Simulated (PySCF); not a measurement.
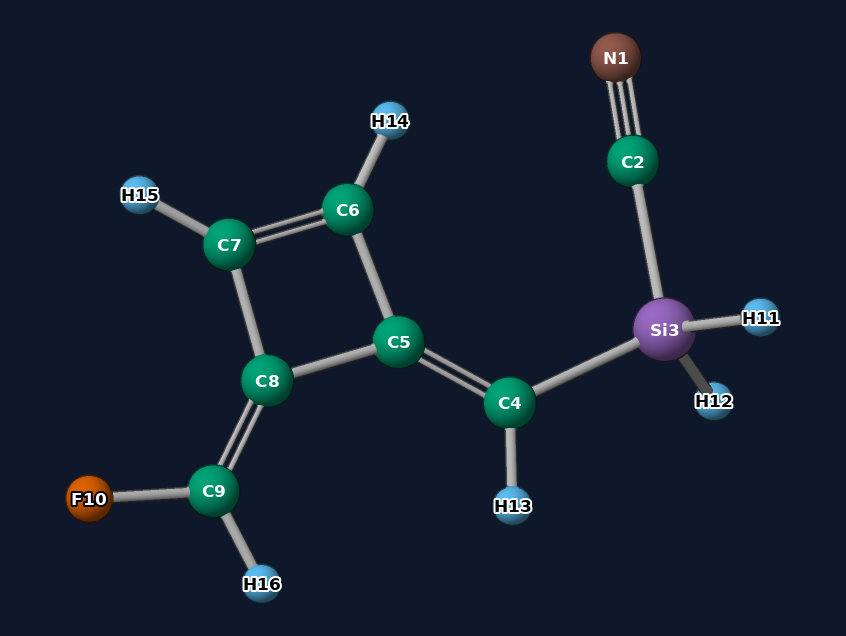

The questions are on isotropic NMR shieldings of the H atoms. The computed structure is the end point of a GFN2-xTB optimisation. No frequency run is at hand to confirm it as a minimum. Level of theory: GIAO PBE0/pcSseg-1 NMR shielding, non-relativistic, gas phase (PySCF 2.14.0).

Question: Which H atom is the most shielded (lowest chemical shift)?

Answer: H12 (26.93 ppm).

Question: Which H atom is the least shielded (highest chemical shift)?

Answer: H14 (23.81 ppm).

Question: How wide is the range of H shifts?

Answer: 3.12 ppm.

List the isotropic NMR shieldings of the H atoms.

| atom | σ (ppm) |
| --- | --- |
| H11 | 26.86 |
| H12 | 26.93 |
| H13 | 26.88 |
| H14 | 23.81 |
| H15 | 23.92 |
| H16 | 24.81 |

The geometry is semi-empirical. Around Si such bond lengths and angles can be off by a tenth of an ångström or more and by several degrees, and values that hang on the shape move with them.

Run time: the PBE0/pcSseg-1 NMR shielding run behind this (16 atoms in its input) needed 71 s of wall time on one thread of Arm Neoverse N1, with a peak memory of 0.92 GiB. The host was shared, so the time is rough.
